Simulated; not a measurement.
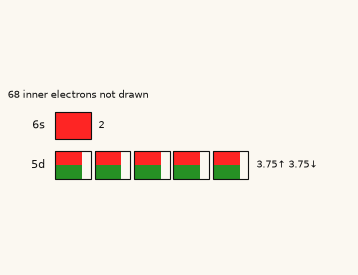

Fig. 1: The outer shells as the input fills them: a box for each of the 2l + 1 orbitals, shaded by the share of the shell that is filled, up spin in the upper half and down spin in the lower, with the electron count at the right.

## Atomic calculation for Os (charge -1.5)

Os (charge -1.5), configuration [Xe] 4f14 6s2 5d3.75 5d3.75. Level asked for: scalar-relativistic Kohn-Sham, PBE, spin-polarised, spherical densities, finite nucleus (a radial solver).

### Input
```
Z 76
configuration [Xe] 4f14 6s2 5d3.75 5d3.75
relativity scalar-relativistic
functional pbe,pbe
spin polarised
nucleus finite rms 5.4126 fm
c 137.035999084
```

Energies in input and log are in hartree, lengths in bohr (the nuclear radius in fm).

Hardware: 1 CPU thread, shared host.

### Log
```
1s      1   1.0000       -2713.59788118
2s      1   1.0000        -472.46989137
2p      1   3.0000        -411.49230224
3s      1   1.0000        -109.80356070
3p      1   3.0000         -91.88954012
3d      1   5.0000         -71.84588898
4s      1   1.0000         -23.01823351
4p      1   3.0000         -17.14046954
4d      1   5.0000          -9.83383192
4f      1   7.0000          -1.71651768
5s      1   1.0000          -3.16977705
5p      1   3.0000          -1.67776966
6s      1   1.0000          -0.08515829
5d      1   3.7500          -0.05535356
1s      2   1.0000       -2713.59788118
2s      2   1.0000        -472.46989137
2p      2   3.0000        -411.49230224
3s      2   1.0000        -109.80356070
3p      2   3.0000         -91.88954012
3d      2   5.0000         -71.84588898
4s      2   1.0000         -23.01823351
4p      2   3.0000         -17.14046954
4d      2   5.0000          -9.83383192
4f      2   7.0000          -1.71651768
5s      2   1.0000          -3.16977705
5p      2   3.0000          -1.67776966
6s      2   1.0000          -0.08515829
5d      2   3.7500          -0.05535356
Etot -17250.661142731085
Ekin 19117.202980886414
Encl -42809.643693606406
Eh 6780.742709810938
Exc -338.9631398220308
err 0.576407570035623
it 170
```

### Outcome

- outcome: not converged
- total energy: −17250.6611 hartree
- kinetic energy: 19117.2030 hartree
- electron–nucleus energy: −42809.6437 hartree
- Hartree energy: 6780.7427 hartree
- exchange–correlation energy: −338.963140 hartree
- SCF iterations: 170
- wall time: 4.7 s

### What went wrong

The run did not meet its convergence test in 170 iterations, so its last values are not results.
